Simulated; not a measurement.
## Slab bands of Y(0001), 11 layers

Wanted: the bands of Y(0001), 11 layers, and its levels against the vacuum.

Program: an electronic-structure code. Level of theory: plane-wave DFT, PBEsol, built-in PAW, in the first sound run; inputs show where later runs differ. Results are calculated unless marked as measured.

## Step 1: Set-up

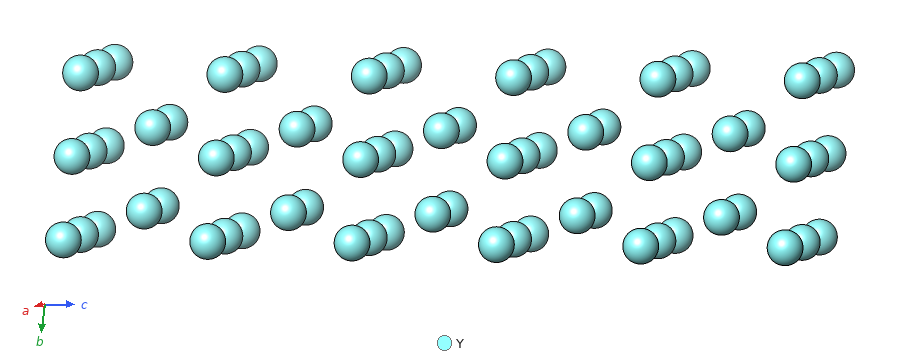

Start, viewed from the side, with the c axis across the page; yttrium teal. 2×2×1 cells are drawn. Some periodic images of atoms are drawn too.

The cell holds 11 atoms: 11 Y. Cell: a = 3.650 Å, b = 3.650 Å, c = 46.671 Å, α = 90.0°, β = 90.0°, γ = 60.0°. Vacuum lies along c.

As a file:

```xyz
11
Lattice="3.6500 0.0000 0.0000 1.8250 3.1610 0.0000 0.0000 0.0000 46.6707" Properties=species:S:1:pos:R:3
Y     0.0000    0.0000    9.0000
Y     3.6500    2.1073   11.8671
Y     0.0000    0.0000   14.7341
Y     3.6500    2.1073   17.6012
Y     0.0000    0.0000   20.4683
Y     3.6500    2.1073   23.3354
Y     0.0000    0.0000   26.2024
Y     3.6500    2.1073   29.0695
Y     0.0000    0.0000   31.9366
Y     3.6500    2.1073   34.8037
Y     0.0000    0.0000   37.6707
```

## Step 2: Relaxation

The structure is relaxed first, because levels and dipoles at a surface follow the positions of the outer atoms.

input.yaml

```yaml
crystal:
  lattice:
    - [3.65, 0.0, 0.0]
    - [1.825, 3.1609927238, 0.0]
    - [0.0, 0.0, 46.67075]
  atoms:
    - { symbol: "Y", position: [0.0, 0.0, 0.1928402693] }
    - { symbol: "Y", position: [0.6666666667, 0.6666666667, 0.2542722155] }
    - { symbol: "Y", position: [0.0, 0.0, 0.3157041616] }
    - { symbol: "Y", position: [0.6666666667, 0.6666666667, 0.3771361077] }
    - { symbol: "Y", position: [0.0, 0.0, 0.4385680539] }
    - { symbol: "Y", position: [0.6666666667, 0.6666666667, 0.5] }
    - { symbol: "Y", position: [0.0, 0.0, 0.5614319461] }
    - { symbol: "Y", position: [0.6666666667, 0.6666666667, 0.6228638923] }
    - { symbol: "Y", position: [0.0, 0.0, 0.6842958384] }
    - { symbol: "Y", position: [0.6666666667, 0.6666666667, 0.7457277845] }
    - { symbol: "Y", position: [0.0, 0.0, 0.8071597307] }
kpoints:
  mp_grid: { grid: [12, 12, 1] }
hamiltonian:
  xc: pbesol
scf:
  occupations: { method: fermi_dirac, width: 0.1 }
  convergence: { dr2_threshold: 1.0e-08 }
efield:
  axis: 3
  dipole_correction: true
  ramp_position: 0.97
  ramp_width: 0.06
relax:
  f_tol: 0.01
  max_steps: 60
  constraints: [{ sites: [3, 4, 5, 6, 7] }]
output:
  write_potential: true
  write_density: true
  volumetric_format: npy
```

Launch:

```sh
dft run input.yaml --threads 4 --pin off --max-ram 6144MiB --backend cpu --events-out ev --progress --plain --runs-dir out
```

Numbers of over 12 decimals in the logs are rounded to 6 here.

Log:

```text
Engine: dft, aarch64-unknown-linux-gnu
Pseudopotentials: kind: paw
Pseudopotential: Y, paw, valence charge 11, recommended cutoff 420 eV (normal), Y.paw
Functional definition: PBEsol
  exchange = pbesol_x
  correlation = pbesol_c
Crystal: 11 atoms, lattice volume = 538.470 Å³
Basis set: ecut = 420 eV, 10355 PW (Γ), exchange–correlation on 50×50×640 points (8 copies of the dense FFT grid, shifted against one another)
Bands: 73, of which v1, the nominal top of the filled ones, is band 61 counted from 1 (60 counted from 0)
Symmetry: 6 space group operations
k-points: 19 of 144 (time reversal used)
Non-local potential: Y, projectors of the file, l = 0: 3, l = 1: 2, l = 2: 2, l = 3: 1
PAW form: soft (Blöchl's): semilocal exchange-correlation on the pseudo side does not see the compensation charge
PAW frozen core: Y, regenerated for the run's functional, and the local potential with it (the file was generated under x = pbe(κ = 0.804, μ = 0.219515), c = pbe(β = 0.066725))
PAW one-centre angular grid: Y, 590 points (default); XC on 64 Gauss nodes
Initial density: superposition of atomic densities (neutral atoms: chi_scale 0, normalization atom), corrected by the library's trained network
Initial wavefunctions: pseudopotential atomic-orbital guess
Functional: x = pbesol(κ = 0.804, μ = 0.123457), c = pbesol(β = 0.046)
SCF iter   1: F=—  HF=-41744.430486 eV  |F-HF|=—  |Δ(HF+E_count)|=         —  Δρ=2.45e-3  dr2=3.74e-1  ethr=1.77e-3  p=-0.000 e·Å  D=-9.40e-14 V/Å  ΔV_dip=0.00 eV  dr2_dipole=1.02e-7  V_vac-E_F(+/−)=3.09/3.09 eV  ⟨swp⟩=8.0  Hψ=12922  notcnv=0
efield: sawtooth ramp at fractional position 0.9700 (set: `efield.ramp_position`, or a place that a band, a saddle search or an elastic batch's reference lends), width 0.0600; the density the first Hamiltonian is built on has a dipole p = -0.000 e·Å; the dipole correction subtracts the counter field D = -9.40e-14 V/Å, which shifts the + side's vacuum level by +0.00 eV against the − side's; the planar-averaged density in the ramp window peaks in size at 7.1e-5 e/Å³
automatic band count: the SCF goes on with 85 bands, as 73 were too few: the levels above may hold too much charge
preconditioner: auto → LDOS  [metal: Δε(μ)=0.015 eV  Ē_g=2.566 eV  σ=0.100 eV  W_gap=0.04  n_scr=96 (ndim 8)  ℏωp=9.2 eV  f_vac=0.291  D(μ)=23.40/eV (n_scr^D=214)  β→1.0]
SCF iter   2: F=—  HF=-41744.422352 eV  |F-HF|=—  |Δ(HF+E_count)|=   8.13e-3  Δρ=6.97e-4  dr2=1.75e-2  ethr=3.09e-4  p=-0.000 e·Å  D=-3.63e-7 V/Å  ΔV_dip=0.00 eV  dr2_dipole=8.61e-8  V_vac-E_F(+/−)=3.33/3.33 eV  ⟨swp⟩=1.8  Hψ=1998  notcnv=0
SCF iter   3: F=—  HF=-41744.421511 eV  |F-HF|=—  |Δ(HF+E_count)|=   8.41e-4  Δρ=3.32e-4  dr2=3.93e-3  ethr=1.45e-5  p=-0.000 e·Å  D=-3.68e-7 V/Å  ΔV_dip=0.00 eV  dr2_dipole=2.65e-9  V_vac-E_F(+/−)=3.37/3.37 eV  ⟨swp⟩=2.0  Hψ=2467  notcnv=0
SCF iter   4: F=—  HF=-41744.421284 eV  |F-HF|=—  |Δ(HF+E_count)|=   2.27e-4  Δρ=9.38e-5  dr2=5.26e-4  ethr=3.25e-6  p=0.000 e·Å  D=6.23e-7 V/Å  ΔV_dip=-0.00 eV  dr2_dipole=6.65e-9  V_vac-E_F(+/−)=3.39/3.39 eV  ⟨swp⟩=2.1  Hψ=1821  notcnv=0
SCF iter   5: F=—  HF=-41744.421297 eV  |F-HF|=—  |Δ(HF+E_count)|=   1.30e-5  Δρ=3.10e-5  dr2=7.78e-5  ethr=4.35e-7  p=0.000 e·Å  D=2.00e-7 V/Å  ΔV_dip=-0.00 eV  dr2_dipole=5.03e-10  V_vac-E_F(+/−)=3.40/3.40 eV  ⟨swp⟩=1.4  Hψ=1641  notcnv=0
SCF iter   6: F=—  HF=-41744.421306 eV  |F-HF|=—  |Δ(HF+E_count)|=   8.58e-6  Δρ=1.44e-5  dr2=1.31e-5  ethr=6.43e-8  p=0.000 e·Å  D=2.76e-7 V/Å  ΔV_dip=-0.00 eV  dr2_dipole=3.45e-11  V_vac-E_F(+/−)=3.42/3.42 eV  ⟨swp⟩=2.1  Hψ=1681  notcnv=0
SCF iter   7: F=—  HF=-41744.421302 eV  |F-HF|=—  |Δ(HF+E_count)|=   3.38e-6  Δρ=4.90e-6  dr2=6.59e-7  ethr=1.08e-8  p=-0.000 e·Å  D=-2.05e-8 V/Å  ΔV_dip=0.00 eV  dr2_dipole=7.11e-11  V_vac-E_F(+/−)=3.42/3.42 eV  ⟨swp⟩=1.8  Hψ=1711  notcnv=0
SCF iter   8: F=—  HF=-41744.421544 eV  |F-HF|=—  |Δ(HF+E_count)|=   2.42e-4  Δρ=1.92e-6  dr2=5.93e-8  ethr=5.45e-10  p=-0.000 e·Å  D=-1.14e-8 V/Å  ΔV_dip=0.00 eV  dr2_dipole=1.15e-12  V_vac-E_F(+/−)=3.42/3.42 eV  ⟨swp⟩=2.2  Hψ=2011  notcnv=0
SCF iter   9: F=—  HF=-41744.421544 eV  |F-HF|=—  |Δ(HF+E_count)|=   1.21e-8  Δρ=9.25e-7  dr2=3.90e-8  ethr=8.26e-12  p=-0.000 e·Å  D=-2.99e-8 V/Å  ΔV_dip=0.00 eV  dr2_dipole=8.27e-14  V_vac-E_F(+/−)=3.42/3.42 eV  ⟨swp⟩=9.1  Hψ=9444  notcnv=0
SCF iter  10: F=-41744.421544 eV  HF=-41744.421544 eV  |F-HF|=1.10e-9  |Δ(HF+E_count)|=  2.76e-10  Δρ=3.14e-7  dr2=1.70e-9  ethr=8.26e-12  p=-0.000 e·Å  D=-1.01e-8 V/Å  ΔV_dip=0.00 eV  dr2_dipole=2.47e-12  V_vac-E_F(+/−)=3.42/3.42 eV  ⟨swp⟩=7.0  Hψ=8599  notcnv=0
SCF 1 converged in 10 iterations: F = -41744.421544 eV  dr2 = 1.70e-9
  greatest PAW one-centre occupation: 0.993 electrons in one spin orbital (limit 2), on the Y atom at site 0 (counted from 0), in its partial waves of l = 0
relax step   1: F+E_penalty+E_count = -41744.42154376 eV  Δ(F+E_penalty+E_count) = +0.000e0 eV  max|allowed force component| = 3.164e-1 eV/Å  Δτ_max = 0.0000 Å  (10 SCF iters, accepted)
Bands: 85, of which v1, the nominal top of the filled ones, is band 61 counted from 1 (60 counted from 0)
Initial density: handed on by an earlier stage of this run
Initial wavefunctions: those handed on with the density
iter 1 solved again at ethr=2.07e-3 eV; its pass at ethr=3.10e-3 eV (dr2=2.51e0 eV) is discarded
SCF iter   1: F=—  HF=-41744.581068 eV  |F-HF|=—  |Δ(HF+E_count)|=         —  Δρ=4.70e-3  dr2=2.53e0  ethr=2.07e-3  p=-0.000 e·Å  D=-1.01e-8 V/Å  ΔV_dip=0.00 eV  dr2_dipole=8.44e-12  V_vac-E_F(+/−)=3.46/3.46 eV  ⟨swp⟩=1.0  Hψ=5408  notcnv=0
efield: sawtooth ramp at fractional position 0.9700 (set: `efield.ramp_position`, or a place that a band, a saddle search or an elastic batch's reference lends), width 0.0600; the density the first Hamiltonian is built on has a dipole p = -0.000 e·Å; the dipole correction subtracts the counter field D = -1.01e-8 V/Å, which shifts the + side's vacuum level by +0.00 eV against the − side's; the planar-averaged density in the ramp window peaks in size at 1.4e-6 e/Å³
preconditioner: auto → LDOS  [metal: Δε(μ)=0.020 eV  Ē_g=2.602 eV  σ=0.100 eV  W_gap=0.05  n_scr=96 (ndim 8)  ℏωp=9.2 eV  f_vac=0.301  D(μ)=21.05/eV (n_scr^D=200)  β→1.0]
SCF iter   2: F=—  HF=-41744.501170 eV  |F-HF|=—  |Δ(HF+E_count)|=   7.99e-2  Δρ=2.02e-3  dr2=1.71e-1  ethr=2.07e-3  p=-0.000 e·Å  D=-1.41e-7 V/Å  ΔV_dip=0.00 eV  dr2_dipole=1.13e-9  V_vac-E_F(+/−)=3.24/3.24 eV  ⟨swp⟩=2.5  Hψ=1805  notcnv=0
[...]
SCF iter  11: F=-41744.500450 eV  HF=-41744.500450 eV  |F-HF|=2.87e-9  |Δ(HF+E_count)|=   1.25e-9  Δρ=3.44e-7  dr2=4.08e-9  ethr=8.26e-12  p=0.000 e·Å  D=4.70e-9 V/Å  ΔV_dip=-0.00 eV  dr2_dipole=1.48e-12  V_vac-E_F(+/−)=3.41/3.41 eV  ⟨swp⟩=8.3  Hψ=8709  notcnv=0
SCF 3 converged in 11 iterations: F = -41744.500450 eV  dr2 = 4.08e-9
relax step   3: F+E_penalty+E_count = -41744.50044954 eV  Δ(F+E_penalty+E_count) = -1.104e-2 eV  max|allowed force component| = 1.145e-2 eV/Å  Δτ_max = 0.1421 Å  (11 SCF iters, accepted)
SCF iter   1: F=—  HF=-41744.501295 eV  |F-HF|=—  |Δ(HF+E_count)|=         —  Δρ=5.62e-4  dr2=9.50e-2  ethr=7.19e-4  p=0.000 e·Å  D=4.70e-9 V/Å  ΔV_dip=-0.00 eV  dr2_dipole=8.79e-12  V_vac-E_F(+/−)=3.40/3.40 eV  ⟨swp⟩=2.2  Hψ=2378  notcnv=0
efield: sawtooth ramp at fractional position 0.9700 (set: `efield.ramp_position`, or a place that a band, a saddle search or an elastic batch's reference lends), width 0.0600; the density the first Hamiltonian is built on has a dipole p = 0.000 e·Å; the dipole correction subtracts the counter field D = 4.70e-9 V/Å, which shifts the + side's vacuum level by -0.00 eV against the − side's; the planar-averaged density in the ramp window peaks in size at 6.4e-7 e/Å³
preconditioner: auto → LDOS  [metal: Δε(μ)=0.011 eV  Ē_g=2.596 eV  σ=0.100 eV  W_gap=0.03  n_scr=96 (ndim 8)  ℏωp=9.2 eV  f_vac=0.303  D(μ)=22.55/eV (n_scr^D=214)  β→1.0]
SCF iter   2: F=—  HF=-41744.500448 eV  |F-HF|=—  |Δ(HF+E_count)|=   8.46e-4  Δρ=1.85e-4  dr2=1.25e-3  ethr=7.85e-5  p=0.000 e·Å  D=4.10e-8 V/Å  ΔV_dip=-0.00 eV  dr2_dipole=3.84e-12  V_vac-E_F(+/−)=3.42/3.42 eV  ⟨swp⟩=1.0  Hψ=1862  notcnv=0
SCF iter   3: F=—  HF=-41744.500448 eV  |F-HF|=—  |Δ(HF+E_count)|=   7.42e-7  Δρ=8.94e-5  dr2=2.87e-4  ethr=1.04e-6  p=0.000 e·Å  D=7.98e-8 V/Å  ΔV_dip=-0.00 eV  dr2_dipole=3.34e-12  V_vac-E_F(+/−)=3.41/3.41 eV  ⟨swp⟩=2.1  Hψ=2514  notcnv=0
SCF iter   4: F=—  HF=-41744.500425 eV  |F-HF|=—  |Δ(HF+E_count)|=   2.24e-5  Δρ=3.37e-5  dr2=2.59e-5  ethr=2.37e-7  p=0.000 e·Å  D=6.44e-8 V/Å  ΔV_dip=-0.00 eV  dr2_dipole=2.85e-12  V_vac-E_F(+/−)=3.41/3.41 eV  ⟨swp⟩=2.4  Hψ=2508  notcnv=0
SCF iter   5: F=—  HF=-41744.500434 eV  |F-HF|=—  |Δ(HF+E_count)|=   8.98e-6  Δρ=9.82e-6  dr2=1.77e-6  ethr=2.14e-8  p=0.000 e·Å  D=2.98e-8 V/Å  ΔV_dip=-0.00 eV  dr2_dipole=1.41e-12  V_vac-E_F(+/−)=3.41/3.41 eV  ⟨swp⟩=2.1  Hψ=2589  notcnv=0
SCF iter   6: F=—  HF=-41744.500676 eV  |F-HF|=—  |Δ(HF+E_count)|=   2.41e-4  Δρ=3.38e-6  dr2=3.82e-7  ethr=1.46e-9  p=0.000 e·Å  D=1.58e-8 V/Å  ΔV_dip=-0.00 eV  dr2_dipole=3.05e-12  V_vac-E_F(+/−)=3.41/3.41 eV  ⟨swp⟩=2.7  Hψ=2572  notcnv=0
SCF iter   7: F=—  HF=-41744.500676 eV  |F-HF|=—  |Δ(HF+E_count)|=   4.80e-8  Δρ=1.45e-6  dr2=8.83e-8  ethr=3.16e-10  p=0.000 e·Å  D=7.14e-9 V/Å  ΔV_dip=-0.00 eV  dr2_dipole=5.51e-15  V_vac-E_F(+/−)=3.41/3.41 eV  ⟨swp⟩=2.5  Hψ=2242  notcnv=0
SCF iter   8: F=—  HF=-41744.500676 eV  |F-HF|=—  |Δ(HF+E_count)|=   8.03e-9  Δρ=5.33e-7  dr2=1.78e-8  ethr=7.30e-11  p=0.000 e·Å  D=5.99e-9 V/Å  ΔV_dip=-0.00 eV  dr2_dipole=2.95e-12  V_vac-E_F(+/−)=3.41/3.41 eV  ⟨swp⟩=1.6  Hψ=1637  notcnv=0
SCF iter   9: F=-41744.500676 eV  HF=-41744.500676 eV  |F-HF|=8.08e-10  |Δ(HF+E_count)|=   1.14e-9  Δρ=1.59e-7  dr2=1.05e-9  ethr=8.26e-12  p=0.000 e·Å  D=2.42e-9 V/Å  ΔV_dip=-0.00 eV  dr2_dipole=8.99e-13  V_vac-E_F(+/−)=3.41/3.41 eV  ⟨swp⟩=8.1  Hψ=8267  notcnv=0
SCF 4 converged in 9 iterations: F = -41744.500676 eV  dr2 = 1.05e-9
relax step   4: F+E_penalty+E_count = -41744.50067572 eV  Δ(F+E_penalty+E_count) = -2.262e-4 eV  max|allowed force component| = 3.077e-3 eV/Å  Δτ_max = 0.0167 Å  (9 SCF iters, accepted)
NSCF: frozen V_eff on 19 k-points
the band table was solved once a step of the walk had ended and its energy, with any forces and stress, was formed, with the checks that follow a solve (6982 applications of the Hamiltonian). They found nothing against the state; the energy, forces and stress were not computed again (output.eigenvalues in the input reference)
WARN: The output density's exchange-correlation potential varies sharply where the density is thin. Do not read a vacuum level from v_tot or v_xc, or from such a field of the output density. On a cell that repeats whose density bears no net charge and no dipole along the vacuum's axis use v_es (v_loc + v_h of the components); under efield.dipole_correction with no amplitude use v_es + v_field, which holds any externa [...]
SCF converged after 9 iterations
Free energy (F): -41744.500676 eV
Harris-Foulkes:  -41744.500676 eV  (|F-HF|=8.08e-10)
Internal energy: -41743.782087 eV  (E = F + TS)
E sigma→0 (E₀):  -41744.141381 eV
Entropy (-TS):   -0.718589 eV (-65.326 meV/atom)
Fermi energy:    5.129749 eV
Dipole field:    D = 0.000001 V/Å  (p = 0.000002 e·Å, saw-weighted, corrected)
Work function:   Φ+ = 3.4068 eV   Φ− = 3.4068 eV
Levels:          The Fermi level and band energies are counted from a zero that moves with the ramp; work functions are not
--- Per-component energies (eV) ---
  E_band       = -1844.565124
  E_kinetic    = 3346.662896
  E_local      = -108023.169805  (includes V_loc(G=0)·N_el)
  E_nonlocal   = 569.994488
  E_hartree    = 52516.827782
  E_xc         = -1881.612554
  E_vxc        = -2170.225236  (∫ρ·V_xc dr)
  E_paw        = -30508.016448  (= ΣΔE_a)
  E_vpaw       = -601.473332  (= ΣTr[D̂ρ^β])
  E_aug_tail   = 0.000028  (compensation charges beyond the density's cutoff)
  E_efield     = 0.000000  (sawtooth field / dipole correction)
  E_vefield    = 0.000000  (∫n·V_field dr)
  E_ewald      = 42233.895026
  E_core_change = 1.636500  (= ΣΔE_core)
  E_smearing   = -0.718589  (= −TS)
  E_closure    = -0.000000  (closes the sum)
  Σ components = -41744.500676   (vs F -41744.500676, Δ=0.00e0)
--- Forces (eV/Å), atoms counted from 1 ---
  atom   1  Y      0.00000000    -0.00000000     0.00004727
  atom   2  Y     -0.00000000     0.00000000    -0.00115006
  atom   3  Y     -0.00000000    -0.00000000     0.00307661
  atom   4  Y     -0.00000000     0.00000000     0.16291741
  atom   5  Y      0.00000000    -0.00000000     0.00249131
  atom   6  Y      0.00000000     0.00000000    -0.00000014
  atom   7  Y     -0.00000000    -0.00000000    -0.00249120
  atom   8  Y     -0.00000000     0.00000000    -0.16291776
  atom   9  Y      0.00000000    -0.00000000    -0.00307657
  atom  10  Y     -0.00000000     0.00000000     0.00115038
  atom  11  Y     -0.00000000    -0.00000000    -0.00004761
  max |Σ_I F_I| component: 3.65e-7 eV/Å
--- Band table (eV; the first three rows and the last of 19) ---
  k-point 0: bands = [... 57 lower, 5.8523, 5.8631, 6.0836, 6.1267, 6.1993, 6.4456, 6.6274, 6.6274, ... 20 higher]
  k-point 1: bands = [... 57 lower, 5.6942, 5.7171, 5.9288, 5.9359, 6.0324, 6.3019, 6.4602, 6.4781, ... 20 higher]
  k-point 2: bands = [... 57 lower, 5.3395, 5.4299, 5.5298, 5.5525, 5.7229, 5.9613, 5.9925, 5.9941, ... 20 higher]
  k-point 18: bands = [... 57 lower, 4.6942, 4.6973, 4.7122, 4.7262, 4.7413, 4.7607, 5.0574, 5.0612, ... 20 higher]
--- Relaxed structure (4 steps of the walk, 4 accepted, 0 SCFs on fresh bases) ---
  F+E_penalty+E_count = -41744.50067572 eV   max|allowed force component| = 3.077e-3 eV/Å
  atoms:
    - { symbol: Y, position: [-1.853787614869849e-18, 3.707575229739697e-18, 0.199626] }
    - { symbol: Y, position: [0.666667, 0.666667, 0.257607] }
    - { symbol: Y, position: [-5.178173884300167e-19, 1.0356347768600342e-18, 0.317600] }
    - { symbol: Y, position: [0.666667, 0.666667, 0.377136] }
    - { symbol: Y, position: [0.0, 0.0, 0.438568] }
    - { symbol: Y, position: [0.666667, 0.666667, 0.500000] }
    - { symbol: Y, position: [0.0, 0.0, 0.561432] }
    - { symbol: Y, position: [0.666667, 0.666667, 0.622864] }
    - { symbol: Y, position: [5.178180701554365e-19, -1.035636140310873e-18, 0.682400] }
    - { symbol: Y, position: [0.666667, 0.666667, 0.742393] }
    - { symbol: Y, position: [1.853789608181481e-18, -3.707579216362962e-18, 0.800374] }
```

It took 85 s on 4 threads of Arm Neoverse V2, shared host; peak memory 1.6 GiB.

Relaxation path:

```tsv
step	energy less that of the first step (eV)	largest force component (eV/Å)
1	0.0000	0.3164
2	-0.0679	0.0695
3	-0.0789	0.0115
4	-0.0791	0.0031
```

The run keeps the 6 symmetry operations that it works with, so distortions that break them were not tested.

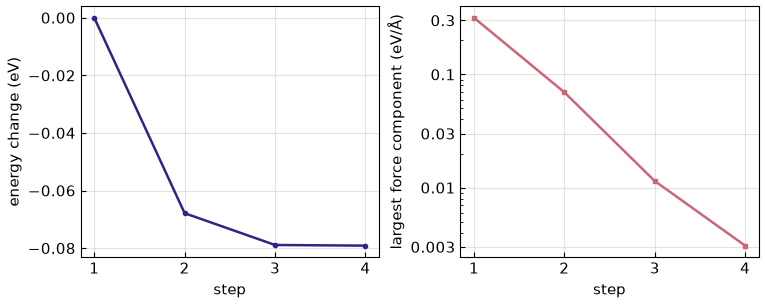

Energy and largest force along the relaxation.

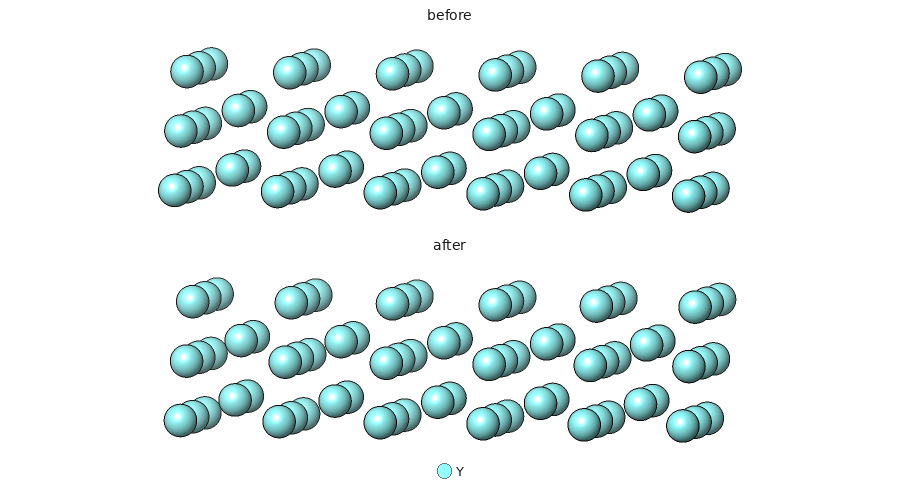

The structure before and after the relaxation, drawn at the same scale.

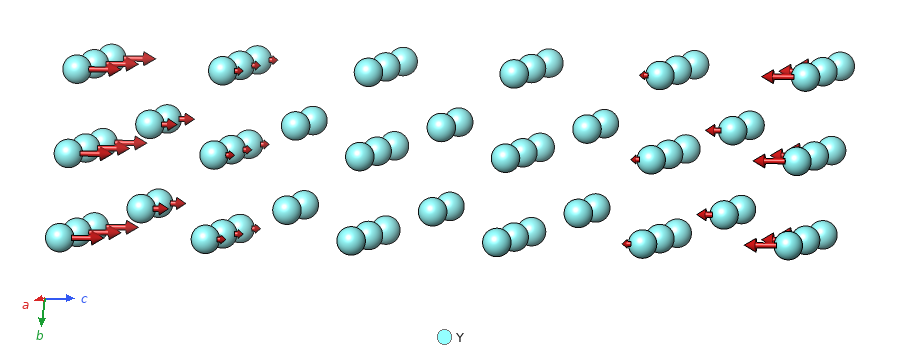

Displacements in the relaxation, exaggerated; the longest in the cell stands for 0.32 Å. 2×2×1 cells are drawn. Some periodic images of atoms are drawn too.

The atoms that moved most (Å):

```tsv
atom	dx	dy	dz	length
Y11	0.000	0.000	-0.317	0.317
Y1	0.000	0.000	0.317	0.317
Y10	0.000	0.000	-0.156	0.156
Y2	0.000	0.000	0.156	0.156
Y9	0.000	0.000	-0.088	0.088
Y3	0.000	0.000	0.088	0.088
```

The relaxed structure:

```xyz
11
Lattice="3.6500 0.0000 0.0000 1.8250 3.1610 0.0000 0.0000 0.0000 46.6707" Properties=species:S:1:pos:R:3
Y     0.0000    0.0000    9.3167
Y     3.6500    2.1073   12.0227
Y     0.0000    0.0000   14.8226
Y     3.6500    2.1073   17.6012
Y     0.0000    0.0000   20.4683
Y     3.6500    2.1073   23.3354
Y     0.0000    0.0000   26.2024
Y     3.6500    2.1073   29.0695
Y     0.0000    0.0000   31.8481
Y     3.6500    2.1073   34.6481
Y     0.0000    0.0000   37.3541
```

Numbers from this step:

* energy at zero smearing: -41744.1414 eV
* work function, upper face: 3.407 eV

The relaxation took 4 steps and lowered the energy by 0.079 eV; the largest force on the free atoms ends at 0.0031 eV/Å.

The work function of the upper face is 3.41 eV.

(Continued in part 2 of 3.)

[Logs are printed without paths, hosts, clocks, repeated set-up lines and the standing remarks that a program may print on its own settings, such as how far it seeks lower states.]

[Hosts, paths, dates, database ids (printed as entryN), source tags and the programs' standing remarks are cut or masked in the printed files.]

[Maps of the electrostatic potential energy from the program leave out the sawtooth potential of an applied field or a dipole correction, so their vacuum need not be flat; planar profiles and work functions include it.]
